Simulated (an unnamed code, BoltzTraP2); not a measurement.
**Carriers in Cs3SCl (invented, antiperovskite type)**

How do electrons and holes move in Cs3SCl (invented, antiperovskite type)? Find the band edges, their curvature and the transport coefficients against doping.

Program: the unnamed code. Level of theory: DFT LDA, scalar-relativistic, plane waves, PAW. Results are calculated unless marked as measured.

### 1. Starting point

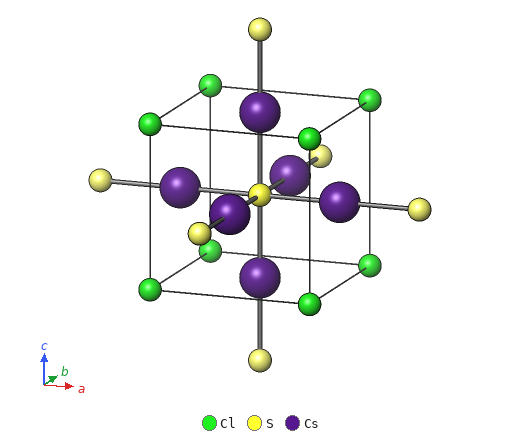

The cell as given, slightly off an axis (chlorine green, sulfur yellow, caesium purple). Some periodic images of atoms are drawn too.

### 2. A first look on a coarse mesh

A coarse mesh with broad smearing shows cheaply whether there is a gap and how far the cell is from rest. The later settings follow from it.

Input file input.yaml:

```yaml
crystal:
  lattice:
    - [7.02, 0.0, 0.0]
    - [0.0, 7.02, 0.0]
    - [0.0, 0.0, 7.02]
  atoms:
    - { symbol: Cl, position: [0.0, 0.0, 0.0] }
    - { symbol: S, position: [0.5, 0.5, 0.5] }
    - { symbol: Cs, position: [0.5, 0.5, 0.0] }
    - { symbol: Cs, position: [0.5, 0.0, 0.5] }
    - { symbol: Cs, position: [0.0, 0.5, 0.5] }
kpoints:
  mp_grid: { grid: [4, 4, 4] }
hamiltonian:
  xc: lda
scf:
  occupations: { method: gaussian, width: 0.1 }
output:
  forces: true
  stress: true
  eigenvalues: true
```

On the command line:

```console
dft run input.yaml --threads 4 --pin off --max-ram 9216MiB --backend cpu --events-out ev --progress --plain --runs-dir out
```

Numbers of over 12 decimals in the logs are rounded to 6 here.

What it wrote:

```text
Engine: dft, aarch64-unknown-linux-gnu
Pseudopotentials: kind: paw
Pseudopotential: Cl, paw, valence charge 7, recommended cutoff 420 eV (normal), Cl.paw
Pseudopotential: S, paw, valence charge 6, recommended cutoff 420 eV (normal), S.paw
Pseudopotential: Cs, paw, valence charge 9, recommended cutoff 420 eV (normal), Cs.paw
Functional definition: SPW92
  exchange = slater_x
  correlation = pw_c
Crystal: 5 atoms, lattice volume = 345.948 Å³
Basis set: ecut = 420 eV, 6763 PW (Γ)
Bands: 25, of which v1, the nominal top of the filled ones, is band 20 counted from 1 (19 counted from 0)
Symmetry: 48 space group operations
Space group: Pm-3m (ITA 221), of the structure as read, at distance tolerance 7.0e-5 Å
k-points: 10 of 64
Non-local potential: Cl, projectors of the file, l = 0: 2, l = 1: 2, l = 2: 2
Non-local potential: S, projectors of the file, l = 0: 2, l = 1: 2, l = 2: 2
Non-local potential: Cs, projectors of the file, l = 0: 3, l = 1: 2, l = 2: 2, l = 3: 2
PAW form: soft (Blöchl's): semilocal exchange-correlation on the pseudo side does not see the compensation charge
PAW frozen core: Cl, regenerated for the run's functional, and the local potential with it (the file was generated under x = pbe(κ = 0.804, μ = 0.219515), c = pbe(β = 0.066725))
PAW frozen core: S, regenerated for the run's functional, and the local potential with it (the file was generated under x = pbe(κ = 0.804, μ = 0.219515), c = pbe(β = 0.066725))
PAW frozen core: Cs, regenerated for the run's functional, and the local potential with it (the file was generated under x = pbe(κ = 0.804, μ = 0.219515), c = pbe(β = 0.066725))
PAW one-centre angular grid: Cl, 110 points (default); XC on 64 Gauss nodes
PAW one-centre angular grid: S, 110 points (default); XC on 64 Gauss nodes
PAW one-centre angular grid: Cs, 194 points (default); XC on 64 Gauss nodes
Initial density: superposition of atomic densities (neutral atoms: chi_scale 0, normalization atom), corrected by the library's trained network
Initial wavefunctions: pseudopotential atomic-orbital guess
Functional: x = slater, c = lda
SCF iter   1: F=—  HF=-18433.481372 eV  |F-HF|=—  |Δ(HF+E_count)|=         —  Δρ=3.39e-3  dr2=7.64e-2  ethr=1.77e-3  ⟨swp⟩=8.4  Hψ=1380  notcnv=0
preconditioner: auto → Resta (q_TF=auto, 1.904 Å⁻¹)  ε∞=2.5  [insulator: Δε(μ)=1.233 eV  Ē_g=9.446 eV  σ=0.100 eV  W_gap=1.00  n_scr=32 (ndim 8)  ℏωp=11.6 eV  f_vac=0.258  D(μ)=0.00/eV (n_scr^D=0)  ε∞_Penn≈2.5]
SCF iter   2: F=—  HF=-18433.460737 eV  |F-HF|=—  |Δ(HF+E_count)|=   2.06e-2  Δρ=1.69e-3  dr2=1.33e-2  ethr=1.91e-4  ⟨swp⟩=2.4  Hψ=476  notcnv=0
SCF iter   3: F=—  HF=-18433.458387 eV  |F-HF|=—  |Δ(HF+E_count)|=   2.35e-3  Δρ=6.21e-4  dr2=3.48e-3  ethr=3.33e-5  ⟨swp⟩=2.8  Hψ=434  notcnv=0
automatic band count: iteration 3 solves 24 bands in place of 25: the levels show a gap, and the empty bands left out lie too high to hold charge; the band table lists the bands solved (type scf.n_extra_bands for more)
SCF iter   4: F=—  HF=-18433.458162 eV  |F-HF|=—  |Δ(HF+E_count)|=   2.25e-4  Δρ=1.84e-4  dr2=2.85e-4  ethr=8.69e-6  ⟨swp⟩=2.0  Hψ=296  notcnv=0
SCF iter   5: F=—  HF=-18433.458234 eV  |F-HF|=—  |Δ(HF+E_count)|=   7.16e-5  Δρ=1.03e-4  dr2=7.10e-5  ethr=7.13e-7  ⟨swp⟩=2.0  Hψ=410  notcnv=0
SCF iter   6: F=—  HF=-18433.458338 eV  |F-HF|=—  |Δ(HF+E_count)|=   1.05e-4  Δρ=1.99e-5  dr2=2.07e-6  ethr=1.78e-7  ⟨swp⟩=2.0  Hψ=410  notcnv=0
SCF iter   7: F=-18433.458340 eV  HF=-18433.458340 eV  |F-HF|=6.98e-8  |Δ(HF+E_count)|=   1.25e-6  Δρ=3.03e-6  dr2=4.21e-8  ethr=2.50e-10  ⟨swp⟩=6.0  Hψ=1413  notcnv=0
SCF 1 converged in 7 iterations: F = -18433.458340 eV  dr2 = 4.21e-8
  greatest PAW one-centre occupation: 0.928 electrons in one spin orbital (limit 2), on the Cs atom at site 3 (counted from 0), in its partial waves of l = 0
SCF converged after 7 iterations
Free energy (F): -18433.458340 eV
Harris-Foulkes:  -18433.458340 eV  (|F-HF|=6.98e-8)
Internal energy: -18433.458340 eV  (E = F + TS)
E sigma→0 (E₀):  -18433.458340 eV
Fermi energy:    1.715220 eV
--- Per-component energies (eV) ---
  E_band       = -302.258142
  E_kinetic    = 691.343363
  E_local      = -1689.274347  (includes V_loc(G=0)·N_el)
  E_nonlocal   = 156.789117
  E_hartree    = 599.085393
  E_xc         = -718.436149
  E_vxc        = -586.260364  (∫ρ·V_xc dr)
  E_paw        = -15902.491287  (= ΣΔE_a)
  E_vpaw       = -73.022920  (= ΣTr[D̂ρ^β])
  E_aug_tail   = 0.000097  (compensation charges beyond the density's cutoff)
  E_ewald      = -1571.629886
  E_core_change = 1.155358  (= ΣΔE_core)
  E_smearing   = -0.000000  (= −TS)
  E_closure    = -0.000000  (closes the sum)
  Σ components = -18433.458340   (vs F -18433.458340, Δ=0.00e0)
--- Forces (eV/Å), atoms counted from 1 ---
  atom   1  Cl    -0.00000000     0.00000000     0.00000000
  atom   2  S      0.00000000    -0.00000000    -0.00000000
  atom   3  Cs    -0.00000000     0.00000000     0.00000000
  atom   4  Cs    -0.00000000    -0.00000000     0.00000000
  atom   5  Cs     0.00000000    -0.00000000    -0.00000000
  max |Σ_I F_I| component: 1.32e-29 eV/Å
--- Stress (GPa, compression-positive) ---
       -1.717984       0.000000       0.000000
        0.000000      -1.717984       0.000000
        0.000000       0.000000      -1.717984
  P = ⅓ Tr σ = -1.7180 GPa (-17.180 kbar)
--- Band table (eV; the first three rows and the last of 10) ---
  k-point 0: bands = [... 16 lower, -0.4865, 1.1909, 1.1909, 1.1909, 2.2283, 3.8459, 3.8459, 4.2829]
  k-point 1: bands = [... 16 lower, -0.4916, 0.8212, 1.1570, 1.1570, 2.5829, 3.8434, 4.1292, 4.3808]
  k-point 2: bands = [... 16 lower, -0.4966, 0.5161, 1.1251, 1.1251, 3.2969, 3.3707, 4.5118, 4.6303]
  k-point 9: bands = [... 16 lower, -0.5074, 0.3857, 0.3857, 0.3857, 3.9655, 4.3433, 4.3433, 4.3433]
```

The job ended after 1.4 s (4 threads of Arm Neoverse V2, shared host; peak memory 0.6 GiB; 4.8 s of CPU time).

The column dr2 measures how far the density is from self-consistency, as an energy; F and HF (Harris–Foulkes) agree once it is small.

This step gave:

```
free energy                         : -18433.4583 eV
pressure                            : -1.718 GPa
energy per atom                     : -3686.6917 eV
volume per atom                     : 69.19 Å³
VBM k                               : 0, 0, 0
CBM k                               : 0, 0, 0
gap on the ground-state mesh        : 1.037 eV
direct gap on the ground-state mesh : 1.037 eV
```

The cell starts stretched (-1.7 GPa), and the mesh shows a gap of 1.04 eV.

### 3. Relaxation

Band edges move by tens of meV for each per cent of volume, so cell and ions are relaxed before anything is read from the bands.

input.yaml, the sections that differ from step 2:

```yaml
scf:
  occupations: { method: gaussian, width: 0.02 }
output:
  forces: true
  stress: true
  eigenvalues: true
  write_density: true
  write_potential: true
  elf: true
  volumetric_format: npy
relax:
  adjacent_minimum: "off"
  f_tol: 0.005
  max_steps: 80
  cell: { stress_tol: 0.05 }
# crystal, kpoints, hamiltonian: as in step 2
```

What it wrote:

```text
[...]
Crystal: 5 atoms, lattice volume = 345.948 Å³
Basis set: ecut = 420 eV, 6763 PW (Γ)
Bands: 25, of which v1, the nominal top of the filled ones, is band 20 counted from 1 (19 counted from 0)
Symmetry: 48 space group operations
[...]
k-points: 10 of 64
[...]
SCF iter   1: F=—  HF=-18433.480959 eV  |F-HF|=—  |Δ(HF+E_count)|=         —  Δρ=3.40e-3  dr2=7.66e-2  ethr=1.77e-3  ⟨swp⟩=10.2  Hψ=1466  notcnv=0
[...]
SCF iter   7: F=-18433.458340 eV  HF=-18433.458340 eV  |F-HF|=6.69e-8  |Δ(HF+E_count)|=   1.31e-6  Δρ=3.01e-6  dr2=4.27e-8  ethr=2.50e-10  ⟨swp⟩=14.3  Hψ=2203  notcnv=0
SCF 1 converged in 7 iterations: F = -18433.458340 eV  dr2 = 4.27e-8
[...]
relax step   1: F+E_penalty+E_count = -18433.45833972 eV  Δ(F+E_penalty+E_count) = +0.000e0 eV  max|allowed force component| = 1.094e-29 eV/Å  Δτ_max = 0.0000 Å  P = -1.718 GPa  Ω = 345.948 Å³  (7 SCF iters, dr2 threshold 1.00e-7 eV, accepted)
Crystal: 5 atoms, lattice volume = 327.320 Å³
Basis set: ecut = 420 eV, 6403 PW (Γ)
[...]
iter 1 solved again at ethr=9.58e-5 eV; its pass at ethr=3.10e-3 eV (dr2=3.83e-2 eV) is discarded
[...]
SCF iter   6: F=-18433.649936 eV  HF=-18433.649935 eV  |F-HF|=5.86e-7  |Δ(HF+E_count)|=   1.54e-8  Δρ=1.01e-5  dr2=4.65e-7  ethr=1.25e-9  ⟨swp⟩=14.0  Hψ=2304  notcnv=0
SCF 2 converged in 6 iterations: F = -18433.649936 eV  dr2 = 4.65e-7
[...]
relax step   2: F+E_penalty+E_count = -18433.64993588 eV  Δ(F+E_penalty+E_count) = -1.916e-1 eV  max|allowed force component| = 6.830e-30 eV/Å  Δτ_max = 0.0000 Å  P = -1.564 GPa  Ω = 327.320 Å³  energy of the carried Pulay correction = +9.097e-5 eV  (6 SCF iters, dr2 threshold 5.00e-7 eV, accepted)
Crystal: 5 atoms, lattice volume = 280.939 Å³
Basis set: ecut = 420 eV, 5449 PW (Γ)
[...]
SCF iter   7: F=-18434.000429 eV  HF=-18434.000428 eV  |F-HF|=1.60e-7  |Δ(HF+E_count)|=   6.74e-7  Δρ=4.65e-6  dr2=1.14e-7  ethr=1.25e-9  ⟨swp⟩=15.4  Hψ=2173  notcnv=0
SCF 3 converged in 7 iterations: F = -18434.000429 eV  dr2 = 1.14e-7
relax step   3: F+E_penalty+E_count = -18434.00042856 eV  Δ(F+E_penalty+E_count) = -3.505e-1 eV  max|allowed force component| = 4.937e-30 eV/Å  Δτ_max = 0.0000 Å  P = -0.712 GPa  Ω = 280.939 Å³  energy of the carried Pulay correction = +3.411e-4 eV  (7 SCF iters, dr2 threshold 5.00e-7 eV, accepted)
[...]
relax step   4: F+E_penalty+E_count = -18434.03226215 eV  Δ(F+E_penalty+E_count) = -3.183e-2 eV  max|allowed force component| = 9.151e-30 eV/Å  Δτ_max = 0.0000 Å  P = +0.494 GPa  Ω = 251.321 Å³  energy of the carried Pulay correction = +5.212e-4 eV  (7 SCF iters, dr2 threshold 5.00e-7 eV, accepted)
[...]
relax step   5: F+E_penalty+E_count = -18434.04684579 eV  Δ(F+E_penalty+E_count) = -1.458e-2 eV  max|allowed force component| = 7.271e-30 eV/Å  Δτ_max = 0.0000 Å  P = -0.059 GPa  Ω = 262.674 Å³  energy of the carried Pulay correction = +4.500e-4 eV  (6 SCF iters, dr2 threshold 5.00e-7 eV, accepted)
[...]
relax step   6: F+E_penalty+E_count = -18434.04709961 eV  Δ(F+E_penalty+E_count) = -2.538e-4 eV  max|allowed force component| = 7.744e-30 eV/Å  Δτ_max = 0.0000 Å  P = -0.004 GPa  Ω = 261.420 Å³  energy of the carried Pulay correction = +4.578e-4 eV  (6 SCF iters, dr2 threshold 8.63e-9 eV, accepted)
[...]
SCF iter   1: F=—  HF=-18434.046361 eV  |F-HF|=—  |Δ(HF+E_count)|=         —  Δρ=7.67e-5  dr2=1.48e-6  ethr=1.47e-6  ⟨swp⟩=3.4  Hψ=2112  notcnv=0
eigensolver tolerance schedule: the retry pair's looser diagonalisation over-reported the residual by 395.04 of it (diagonalisation noise at 0.23 of the residual, at the tolerance the schedule requests for it); recorded, not acted on — ethr = c·dr2/N_el stays at c = 1.0e-1
[...]
SCF iter   2: F=—  HF=-18434.046324 eV  |F-HF|=—  |Δ(HF+E_count)|=   3.76e-5  Δρ=3.91e-5  dr2=3.86e-7  ethr=3.70e-9  ⟨swp⟩=2.1  Hψ=386  notcnv=0
[...]
SCF iter   5: F=-18434.046324 eV  HF=-18434.046324 eV  |F-HF|=1.46e-11  |Δ(HF+E_count)|=  7.28e-12  Δρ=6.14e-8  dr2=1.14e-11  ethr=1.00e-12  ⟨swp⟩=7.4  Hψ=1333  notcnv=0
SCF 7 converged in 5 iterations: F = -18434.046324 eV  dr2 = 1.14e-11
[...]
relax step   7: F+E_penalty+E_count = -18434.04632441 eV  Δ(F+E_penalty+E_count) = +7.752e-4 eV  max|allowed force component| = 1.528e-30 eV/Å  Δτ_max = 0.0000 Å  P = -0.003 GPa  Ω = 261.420 Å³  stress off target by 2.57e-3 GPa  SCF on the basis re-selected at this cell (its energy is not comparable with the rows above)  (5 SCF iters)
basis re-selected at this cell: Δ(F+E_penalty+E_count) = +7.752e-4 eV, ΔP = +0.001 GPa vs the last step (what re-selecting the basis moved, of the pressure what is left beyond the Pulay correction that the steps carried, after the strain that the cell walked since its last selection, with what the two solves' SCF thresholds leave and, on support functions, any second-order correction that the steps lacked; it is no measure of the basis error at this ecutwfc). The dense FFT grid was sized anew with the basis: this SCF ran on 45×45×45 points, the steps before it on 48×48×48, so part of this shift can come from that change (see relax.cell in the input reference). [rest of the remark cut]
SCF converged after 5 iterations
Free energy (F): -18434.046324 eV
[...]
Internal energy: -18434.046324 eV  (E = F + TS)
E sigma→0 (E₀):  -18434.046324 eV
Fermi energy:    3.405491 eV
[...]
--- Stress (GPa, compression-positive) ---
       -0.002572      -0.000000      -0.000000
       -0.000000      -0.002572       0.000000
       -0.000000       0.000000      -0.002572
  P = ⅓ Tr σ = -0.0026 GPa (-0.026 kbar)
--- Band table (eV; the first three rows and the last of 10) ---
  k-point 0: bands = [... 16 lower, 0.5387, 3.0052, 3.0052, 3.0052, 3.8053, 5.3092, 5.3092, 5.6777, ... 1 higher]
  k-point 1: bands = [... 16 lower, 0.5238, 2.3497, 2.9425, 2.9425, 4.2571, 5.4395, 5.6777, 5.8017, ... 1 higher]
  k-point 2: bands = [... 16 lower, 0.5090, 1.7989, 2.8873, 2.8873, 5.1178, 5.1681, 5.9696, 6.2907, ... 1 higher]
  k-point 9: bands = [... 16 lower, 0.5135, 1.5337, 1.5337, 1.5337, 5.4336, 6.1783, 6.1783, 6.1783, ... 1 higher]
--- Relaxed structure (6 steps of the walk, 6 accepted, 1 SCFs on fresh bases) ---
  F+E_penalty+E_count = -18434.04632441 eV   max|allowed force component| = 1.528e-30 eV/Å   (the final SCF, on the basis selected at the relaxed cell)
  cell:  # Å, volume = 261.4200 Å³
    - [6.394103, 0, 0]
    - [0, 6.394103, 0.0]
    - [0, 0.0, 6.394103]
  atoms:
    - { symbol: Cl, position: [0, 0, 0] }
    - { symbol: S, position: [0.5, 0.5, 0.5] }
    - { symbol: Cs, position: [0.5, 0.5, 0] }
    - { symbol: Cs, position: [0.5, 0, 0.5] }
    - { symbol: Cs, position: [0, 0.5, 0.5] }
```

Wall time 10 s (4 threads); peak memory 0.64 GiB; 38 s of CPU time.

Step by step:

| step | energy less that of the first step (eV) | largest force component (eV/Å) | pressure (GPa) | volume (Å³) |
| --- | --- | --- | --- | --- |
| 1 | 0.0000 | 0.0000 | -1.72 | 345.95 |
| 2 | -0.1916 | 0.0000 | -1.56 | 327.32 |
| 3 | -0.5421 | 0.0000 | -0.71 | 280.94 |
| 4 | -0.5739 | 0.0000 | 0.49 | 251.32 |
| 5 | -0.5885 | 0.0000 | -0.06 | 262.67 |
| 6 | -0.5888 | 0.0000 | 0.00 | 261.42 |
| 7* | -0.5880 | 0.0000 | 0.00 | 261.42 |

Relaxation steps marked * repeat the geometry before them on a plane-wave basis chosen anew for their cell, so energy and pressure can jump there.

The run keeps the 48 symmetry operations that it works with, so distortions that break them were not tested.

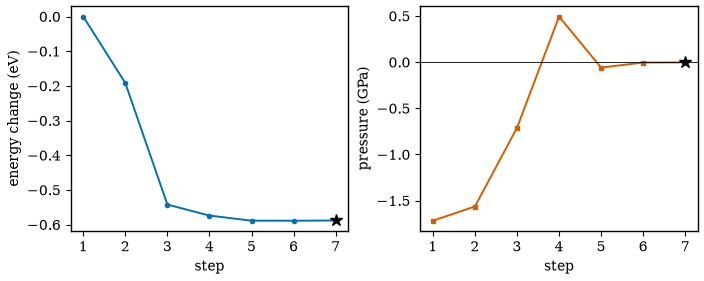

Energy and pressure along the relaxation. Stars mark steps on a basis chosen anew.

| conventional cell, symmetrised | before | after | change |
| --- | --- | --- | --- |
| a (Å) | 7.020 | 6.394 | -8.9 % |
| b (Å) | 7.020 | 6.394 | -8.9 % |
| c (Å) | 7.020 | 6.394 | -8.9 % |
| volume (Å³/atom) | 69.19 | 52.28 | -24.4 % |

The relaxed structure:

```xyz
5
Lattice="6.3941 0.0000 0.0000 0.0000 6.3941 0.0000 0.0000 0.0000 6.3941" Properties=species:S:1:pos:R:3 pbc="T T T"
Cl    0.0000    0.0000    0.0000
S     3.1971    3.1971    3.1971
Cs    3.1971    3.1971    0.0000
Cs    3.1971    0.0000    3.1971
Cs    0.0000    3.1971    3.1971
```

Numbers from this step:

* free energy: -18434.0463 eV
* pressure: -0.002572 GPa
* energy per atom: -3686.8093 eV
* volume per atom: 52.28 Å³
* gap on the ground-state mesh: 0.8001 eV
* direct gap on the ground-state mesh: 0.8001 eV

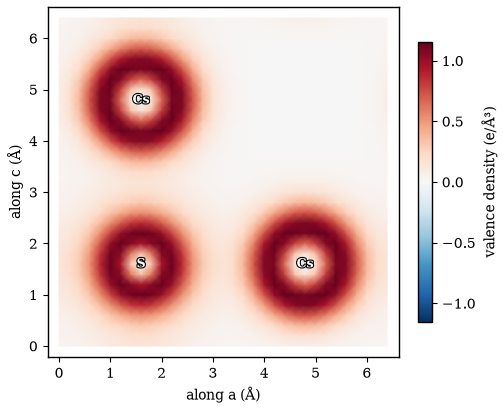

Valence density in the ac plane at fractional y = 0.500, with atoms of S and Cs within 0.2 Å of it. It is the smooth field of the valence electrons, not physical close to the nuclei. The map starts off the cell's origin, so that atoms lie inside it.

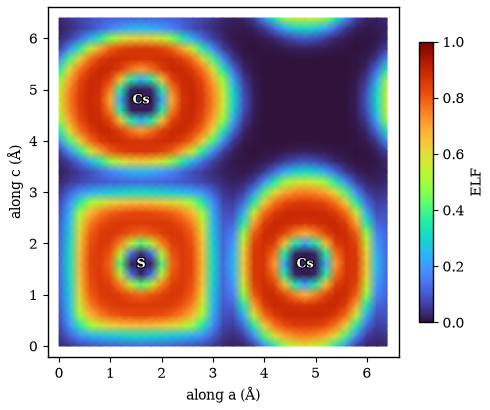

ELF in the ac plane at fractional y = 0.500, with atoms of S and Cs within 0.2 Å of it. It is the smooth field of the valence electrons, not physical close to the nuclei. The map starts off the cell's origin, so that atoms lie inside it.

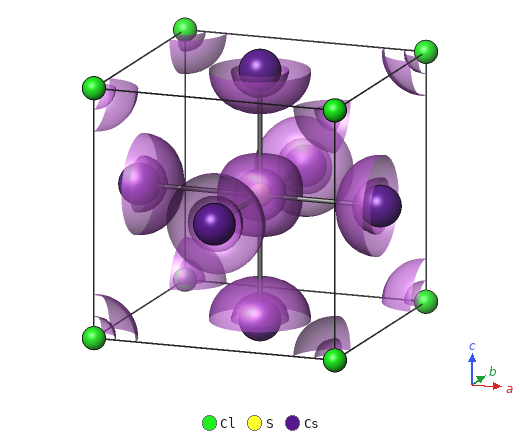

Surface of ELF = 0.82.

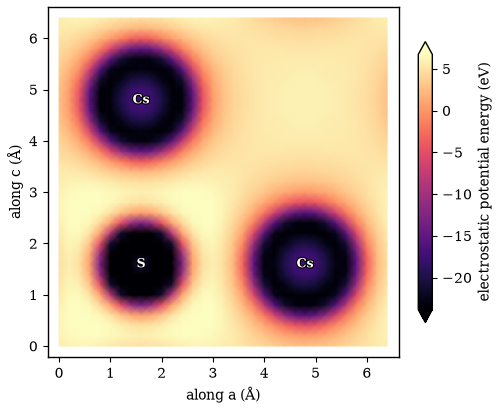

Electrostatic potential energy in the ac plane at fractional y = 0.500, with atoms of S and Cs within 0.2 Å of it. With pseudopotentials it is smooth inside the atoms' cores, unlike the true potential. The map starts off the cell's origin, so that atoms lie inside it.

The cell shrank by 24.4 % in volume.

### 4. Relaxation

This relaxation starts from the cell in which the run before ended, with a plane-wave basis chosen for that cell.

Edit input.yaml of step 3 so:

```diff
@@ -2,5 +2,5 @@
   lattice:
-    - [7.02, 0.0, 0.0]
-    - [0.0, 7.02, 0.0]
-    - [0.0, 0.0, 7.02]
+    - [6.3941028051, 0.0, 0.0]
+    - [0.0, 6.3941028051, 0.0]
+    - [0.0, 0.0, 6.3941028051]
   atoms:
```

What it wrote:

```text
[...]
Crystal: 5 atoms, lattice volume = 261.420 Å³
Basis set: ecut = 420 eV, 5137 PW (Γ)
Bands: 25, of which v1, the nominal top of the filled ones, is band 20 counted from 1 (19 counted from 0)
Symmetry: 48 space group operations
[...]
k-points: 10 of 64
[...]
--- Relaxed structure (1 steps of the walk, 1 accepted, 1 SCFs on fresh bases) ---
[...]
cell:  # Å, volume = 261.4200 Å³
    - [6.3941028051, 0.0, 0.0]
    - [0.0, 6.3941028051, 0.0]
    - [0.0, 0.0, 6.3941028051]
  atoms:
    - { symbol: Cl, position: [0.0, 0.0, 0.0] }
    - { symbol: S, position: [0.5, 0.5, 0.5] }
    - { symbol: Cs, position: [0.5, 0.5, 0.0] }
    - { symbol: Cs, position: [0.5, 0.0, 0.5] }
    - { symbol: Cs, position: [0.0, 0.5, 0.5] }
[key lines of the parts left out:]
SCF converged after 5 iterations
Free energy (F): -18434.046324 eV
Fermi energy:    3.405492 eV
P = ⅓ Tr σ = -0.0026 GPa (-0.026 kbar)
```

The job ended after 2.7 s (4 threads; peak memory 0.55 GiB; 9.8 s of CPU time).

Little changed from the start: no atom moved by 0.005 Å and no cell edge by 0.1 %.

### 5. Tight relaxation

The runs that follow take small differences, which need a base closer to rest than an ordinary relaxation gives.

input.yaml, the sections that differ from step 4:

```yaml
scf:
  occupations: { method: fixed }
output:
  forces: true
  stress: true
  eigenvalues: true
relax:
  adjacent_minimum: "off"
  f_tol: 0.001
  max_steps: 60
  cell: { stress_tol: 0.01 }
# crystal, kpoints, hamiltonian: as in step 4
```

What it wrote:

```text
[...]
Crystal: 5 atoms, lattice volume = 261.420 Å³
Basis set: ecut = 420 eV, 5137 PW (Γ)
Bands: 25, of which v1, the nominal top of the filled ones, is band 20 counted from 1 (19 counted from 0)
Symmetry: 48 space group operations
[...]
k-points: 10 of 64
[...]
--- Relaxed structure (1 steps of the walk, 1 accepted, 1 SCFs on fresh bases) ---
[...]
cell:  # Å, volume = 261.4200 Å³
    - [6.3941028051, 0.0, 0.0]
    - [0.0, 6.3941028051, 0.0]
    - [0.0, 0.0, 6.3941028051]
  atoms:
    - { symbol: Cl, position: [0.0, 0.0, 0.0] }
    - { symbol: S, position: [0.5, 0.5, 0.5] }
    - { symbol: Cs, position: [0.5, 0.5, 0.0] }
    - { symbol: Cs, position: [0.5, 0.0, 0.5] }
    - { symbol: Cs, position: [0.0, 0.5, 0.5] }
[key lines of the parts left out:]
SCF converged after 8 iterations
Free energy (F): -18434.046324 eV
Fermi energy:    3.005155 eV
P = ⅓ Tr σ = -0.0026 GPa (-0.026 kbar)
```

Elapsed: 2.6 s, on 4 threads; peak memory 0.54 GiB.

Little changed from the start: no atom moved by 0.005 Å and no cell edge by 0.1 %.

(Part 1 of 3 ends here.)

[Launcher and loader lines and one remark on files are left out of these logs.]

[Logs are printed without paths, hosts, clocks, repeated set-up lines and the standing remarks that a program may print on its own settings, such as how far it seeks lower states.]

[Hosts, paths, dates, database ids (printed as entryN), source tags and the programs' standing remarks are cut or masked in the printed files.]
